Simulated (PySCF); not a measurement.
**Run report: Am⁸³⁺, atomic calculation**

- system: Am⁸³⁺, configuration 1s2 2s2 2p6 3s2, multiplicity 1.
- method: unrestricted r2SCAN, even-tempered 16s13p4d4f, spin-free X2C-1e, Gaussian nucleus (PySCF)

Input:
```python
from pyscf import gto, scf, dft, mp, cc
mol = gto.M(atom="Am 0 0 0", charge=83, spin=0, symmetry="D2h",
            basis=gto.etbs([(0, 16, 32, 2.5), (1, 13, 41, 2.5), (2, 4, 150, 2.7), (3, 4, 220, 2.7)]),
            nucmod="G")
mf = dft.UKS(mol, xc="R2SCAN").sfx2c1e()
mf.irrep_nelec = {'Ag': (3, 3), 'B1u': (1, 1), 'B2u': (1, 1), 'B3u': (1, 1)}
mf.kernel()
```

The script is an equivalent of what the driver set up; the driver started from orbitals of its own, so the log can be shorter than this script's would be, and it computed the properties (radii, ⟨L²⟩, response) afterwards. It held the occupations shell by shell, which the script's counts by irreducible representation don't always enforce.

Output (extracts):
```
damping factor = 0
level_shift factor = 0
DIIS = <class 'pyscf.scf.diis.CDIIS'>
diis_start_cycle = 1
diis_space = 10
diis_damp = 0
SCF conv_tol = 1e-09
SCF conv_tol_grad = None
number electrons alpha = 6  beta = 6
XC functionals = R2SCAN
    J. W. Furness, A. D. Kaplan, J. Ning, J. P. Perdew, and J. Sun.,  J. Phys. Chem. Lett. 11, 8208-8215 (2020)
    J. W. Furness, A. D. Kaplan, J. Ning, J. P. Perdew, and J. Sun.,  J. Phys. Chem. Lett. 11, 9248-9248 (2020)
    J. W. Furness, A. D. Kaplan, J. Ning, J. P. Perdew, and J. Sun.,  J. Phys. Chem. Lett. 11, 8208-8215 (2020)
    J. W. Furness, A. D. Kaplan, J. Ning, J. P. Perdew, and J. Sun.,  J. Phys. Chem. Lett. 11, 9248-9248 (2020)
cycle= 1 E= -20492.5788758575  delta_E= -0.0124  |g|= 0.0362  |ddm|= 0.00887
cycle= 2 E= -20492.5788760155  delta_E= -1.58e-07  |g|= 0.000467  |ddm|= 6.23e-05
cycle= 3 E= -20492.5788760156  delta_E= -1.02e-10  |g|= 1.32e-05  |ddm|= 1.29e-06
converged SCF energy = -20492.5788760156  <S^2> = -1.7763568e-14  2S+1 = 1
```

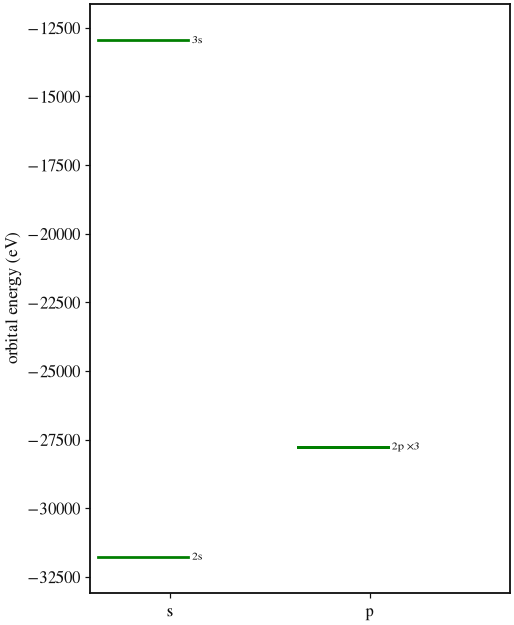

*Orbital energies of the mean field, from the top down to −31.77 keV, by angular momentum; ×n counts the orbitals under one label.*

The highest filled orbital is 3s at −12.95 keV, the lowest empty one p at −11.80 keV.

Key numbers:

- outcome: converged
- total energy: −20492.5789 hartree
- SCF iterations: 3
- hardware: 1 CPU thread, shared host
- CPU time: 1.1 s (integrals apart)
